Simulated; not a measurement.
**C2H3F (SMILES C=CF), step by step**

Aim: a series of 8 runs (r2SCAN-D3(BJ)/3-21G, U-r2SCAN-D3(BJ)/3-21G) of C2H3F. 

The results are computed with an electronic-structure code.

**1. The structure to begin with**

The species is C2H3F (6 atoms), meant as a singlet with charge 0. SMILES: `C=CF`. The shape is that of a PBE0-D4/def2-TZVP optimisation.

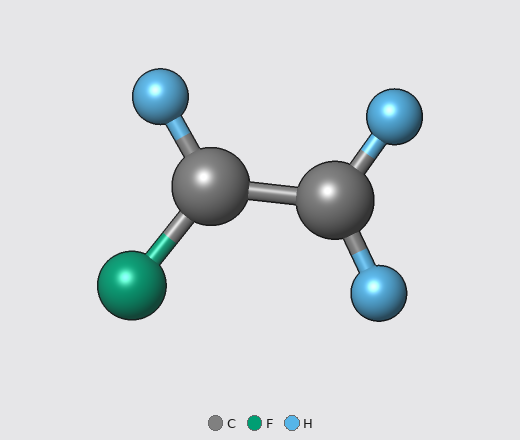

The structure, seen from a chosen angle (carbon grey, fluorine teal, hydrogen blue).

**2. The energy at r2SCAN-D3(BJ)/3-21G (run 1)**

The input, run.yaml:

```yaml
crystal:
  periodic: [false, false, false]
  atoms:
    - symbol: C
      position_ang: [-0.536200, 0.076400, -0.442800]
    - symbol: C
      position_ang: [0.490000, -0.016300, 0.376600]
    - symbol: F
      position_ang: [0.966200, -1.192400, 0.795500]
    - symbol: H
      position_ang: [-1.043900, -0.803300, -0.816600]
    - symbol: H
      position_ang: [-0.880200, 1.054100, -0.749700]
    - symbol: H
      position_ang: [1.046100, 0.817400, 0.790700]
basis:
  gaussian:
    orbitals: 3-21G.json
hamiltonian:
  xc: {name: r2SCAN}
  dispersion: d3bj
output:
  orbitals: {seedname: orbitals}
```

The basis set 3-21G is read from a file made from the Basis Set Exchange's data (not shown).

Command:

```bash
$ dft run run.yaml --threads 1 --pin off --max-ram 2610MiB --events-out events.jsonl --progress --plain --runs-dir runs
```

Standard output:

```text
Warning: the engine holds no damping parameters fitted to this dispersion correction and functional, so the run takes those fitted to r2scan beside the three-body term, which d3bj leaves out (hamiltonian.dispersion, under Limitations)
Warning: RAYON_NUM_THREADS=1 ignored (pool sized by the plan → 1); use --threads N
Functional definition: r2SCAN
  name "r2SCAN"
  parameter k0 = 0.174
  parameter k1 = 0.065
  parameter a1 = 4.9479
  exchange = r2scan_x(k0 = k0, k1 = k1, a1 = a1)
  correlation = r2scan_c
402 factors; integrals over basis functions are off by at most 9.7e-4 eV
mean field evaluation 1: about -4807.0467 eV, gradient 3.5e1 eV
mean field evaluation 2: about -4803.9417 eV, gradient 4.6e1 eV
mean field evaluation 4: about -4809.8879 eV, gradient 1.2e0 eV
mean field evaluation 8: about -4809.8567 eV, gradient 1.9e-2 eV
mean field -4809.85673414 eV, -176.7589747417 hartree, gradient 5.9e-5 eV, S^2 0.000000; 0 other end points of the search recorded, 0 dependent functions left out
reference -4809.85673784 eV, -176.7589748775 hartree; 12, 12 occupied and 21, 21 virtual orbitals, 402 factors
Total energy: -4809.87356694 eV, -176.7595933355 hartree
```

Run time: 1.1 s. Hardware: 1 thread of Arm Neoverse V1, shared host.

**3. A single-point energy at U-r2SCAN-D3(BJ)/3-21G (fill excite 0 0, maximum overlap yes) (run 2)**

The input, in.yaml:

```yaml
crystal:
  periodic: [false, false, false]
  atoms:
    - {symbol: C, position_ang: [-0.536200, 0.076400, -0.442800]}
    - {symbol: C, position_ang: [0.490000, -0.016300, 0.376600]}
    - {symbol: F, position_ang: [0.966200, -1.192400, 0.795500]}
    - {symbol: H, position_ang: [-1.043900, -0.803300, -0.816600]}
    - {symbol: H, position_ang: [-0.880200, 1.054100, -0.749700]}
    - {symbol: H, position_ang: [1.046100, 0.817400, 0.790700]}
basis:
  gaussian:
    orbitals: 3-21G.json
    initial_orbitals: start.molden
    maximum_overlap: true
magnetization:
  spin_polarized: true
hamiltonian:
  xc: {name: r2SCAN}
  dispersion: d3bj
output:
  orbitals: {seedname: orbitals}
```

The basis set 3-21G is read from a file made from the Basis Set Exchange's data (not shown).

Command:

```bash
$ dft run in.yaml --threads 1 --pin off --max-ram 2610MiB --events-out events.jsonl --progress --plain --runs-dir runs
```

Standard output (excerpt; [...] marks lines left out):

```text
Warning: the engine holds no damping parameters fitted to this dispersion correction and functional, so the run takes those fitted to r2scan beside the three-body term, which d3bj leaves out (hamiltonian.dispersion, under Limitations)
Warning: RAYON_NUM_THREADS=1 ignored (pool sized by the plan → 1); use --threads N
[... 2 set-up lines as earlier in the session ...]
[...]
402 factors; integrals over basis functions are off by at most 9.7e-4 eV
[...]
mean field -4803.71817548 eV, -176.5333868717 hartree, gradient 2.6e-6 eV, S^2 0.998292; 0 other end points of the search recorded, 0 dependent functions left out
reference -4803.71817943 eV, -176.5333870170 hartree; 12, 12 occupied and 21, 21 virtual orbitals, 402 factors
Total energy: -4803.73500853 eV, -176.5340054751 hartree
Checks for a lower state left out: stability, starts, cluster_reference, orbital_swaps, neighbouring_geometries, increment
```

Run time: 1.4 s. Hardware: 1 thread of Arm Neoverse V1, shared host.

Runs 3 to 6 aren't shown in full; the table further down has their settings and results.

**4. The doublet cation: the energy at U-r2SCAN-D3(BJ)/3-21G (fill hole 9, maximum overlap yes) (run 7)**

run.yaml, as its differences from that of step 2:

```diff
@@ -1 +1,6 @@
+basis:
+  gaussian:
+    orbitals: 3-21G.json
+    initial_orbitals: start.molden
+    maximum_overlap: true
 crystal:
@@ -15,5 +20,6 @@
       position_ang: [1.046100, 0.817400, 0.790700]
-basis:
-  gaussian:
-    orbitals: 3-21G.json
+total_charge: 1
+magnetization:
+  spin_polarized: true
+  initial_magnetization: 1
 hamiltonian:
@@ -21,3 +27 @@
   dispersion: d3bj
-output:
-  orbitals: {seedname: orbitals}
```

The basis set 3-21G is read from a file made from the Basis Set Exchange's data (not shown).

Command:

```bash
$ dft run run.yaml --threads 1 --pin off --max-ram 2610MiB --events-out events.jsonl --progress --plain --runs-dir runs
```

Standard output (excerpt; [...] marks lines left out):

```text
Warning: the engine holds no damping parameters fitted to this dispersion correction and functional, so the run takes those fitted to r2scan beside the three-body term, which d3bj leaves out (hamiltonian.dispersion, under Limitations)
Warning: RAYON_NUM_THREADS=1 ignored (pool sized by the plan → 1); use --threads N
[... 2 set-up lines as earlier in the session ...]
[...]
402 factors; integrals over basis functions are off by at most 9.7e-4 eV
[...]
mean field -4795.71602529 eV, -176.2393132765 hartree, gradient 8.4e-6 eV, S^2 0.754744; 0 other end points of the search recorded, 0 dependent functions left out
reference -4795.71602897 eV, -176.2393134115 hartree; 12, 11 occupied and 21, 22 virtual orbitals, 402 factors
Total energy: -4795.73285807 eV, -176.2399318695 hartree
Checks for a lower state left out: stability, starts, cluster_reference, orbital_swaps, neighbouring_geometries, increment
```

Run time: 1.4 s. Hardware: 1 thread of Arm Neoverse V1, shared host.

**5. The doublet cation: the energy at U-r2SCAN-D3(BJ)/3-21G (run 8)**

The input, in.yaml:

```yaml
crystal:
  periodic: [false, false, false]
  atoms:
    - symbol: C
      position_ang: [-0.536200, 0.076400, -0.442800]
    - symbol: C
      position_ang: [0.490000, -0.016300, 0.376600]
    - symbol: F
      position_ang: [0.966200, -1.192400, 0.795500]
    - symbol: H
      position_ang: [-1.043900, -0.803300, -0.816600]
    - symbol: H
      position_ang: [-0.880200, 1.054100, -0.749700]
    - symbol: H
      position_ang: [1.046100, 0.817400, 0.790700]
basis:
  gaussian:
    orbitals: 3-21G.json
total_charge: 1
magnetization:
  spin_polarized: true
  initial_magnetization: 1
hamiltonian:
  xc: {name: r2SCAN}
  dispersion: d3bj
```

The basis set 3-21G is read from a file made from the Basis Set Exchange's data (not shown).

Command:

```bash
$ dft run in.yaml --threads 1 --pin off --max-ram 2610MiB --events-out events.jsonl --progress --plain --runs-dir runs
```

Standard output (excerpt; [...] marks lines left out):

```text
Warning: the engine holds no damping parameters fitted to this dispersion correction and functional, so the run takes those fitted to r2scan beside the three-body term, which d3bj leaves out (hamiltonian.dispersion, under Limitations)
Warning: RAYON_NUM_THREADS=1 ignored (pool sized by the plan → 1); use --threads N
[... 7 set-up lines as earlier in the session ...]
402 factors; integrals over basis functions are off by at most 9.7e-4 eV
mean field evaluation 1: about -4795.6470 eV, gradient 3.5e1 eV
mean field evaluation 2: about -4786.3833 eV, gradient 6.3e1 eV
mean field evaluation 4: about -4799.6131 eV, gradient 1.5e0 eV
mean field evaluation 8: about -4799.5849 eV, gradient 6.7e-2 eV
mean field -4799.58494454 eV, -176.3814934363 hartree, gradient 7.5e-5 eV, S^2 0.752527; 0 other end points of the search recorded, 0 dependent functions left out
reference -4799.58494814 eV, -176.3814935684 hartree; 12, 11 occupied and 21, 22 virtual orbitals, 402 factors
Total energy: -4799.60177724 eV, -176.3821120265 hartree
```

Run time: 1.9 s. Hardware: 1 thread of Arm Neoverse V1, shared host; peak memory 0.12 GiB.

**6. The series**

| run | level | starting guess | maximum overlap | partner | energy (Eh) | dispersion energy (kJ/mol) | wall time |
| --- | --- | --- | --- | --- | --- | --- | --- |
| 1 | r2SCAN-D3(BJ)/3-21G | – | – | base | -176.759593 | -1.62 | 1.1 s |
| 2 | U-r2SCAN-D3(BJ)/3-21G (fill excite 0 0, maximum overlap yes) | ground-state orbitals | yes | excited | -176.534005 | -1.62 | 1.4 s |
| 3 | U-r2SCAN-D3(BJ)/3-21G | – | – | triplet | -176.588274 | -1.62 | 1.9 s |
| 4 | U-r2SCAN-D3(BJ)/3-21G (fill excite 0 1, maximum overlap yes) | ground-state orbitals | yes | excited | -176.436655 | -1.62 | 1.4 s |
| 5 | U-r2SCAN-D3(BJ)/3-21G (fill hole 0, maximum overlap yes) | ground-state orbitals | yes | core hole | -151.321556 | -1.62 | 11 s |
| 6 | U-r2SCAN-D3(BJ)/3-21G (fill hole 2, maximum overlap yes) | ground-state orbitals | yes | core hole | -166.048185 | -1.62 | 11 s |
| 7 | U-r2SCAN-D3(BJ)/3-21G (fill hole 9, maximum overlap yes) | ground-state orbitals | yes | valence hole | -176.239932 | -1.62 | 1.4 s |
| 8 | U-r2SCAN-D3(BJ)/3-21G | – | – | cation | -176.382112 | -1.62 | 1.9 s |

**7. Outcome**

| quantity | value |
| --- | --- |
| doublet cation, run 8: total energy | -176.38211 Eh |
| doublet cation, run 8: dispersion energy | -1.62 kJ/mol |
| doublet cation, run 8: ⟨S²⟩ | 0.753 |
| vertical ionisation energy (to the doublet cation) | 10.272 eV |
| vertical energy of the triplet above the singlet | 4.662 eV |

The vertical ionisation energy comes to 10.27 eV (237 kcal/mol). −ε(HOMO) before ionisation, 6.36 eV, is 3.91 eV below this ionisation energy. At this shape the triplet lies 4.66 eV (450 kJ/mol) above the singlet. Spin contamination of the reference: run 4 ⟨S²⟩ = 1.01, run 2 ⟨S²⟩ = 1.00. Where it is this large, the reference is a mixture of spin states, and values that rest on it are in doubt. All runs together took 31 s, the longest 11 s.
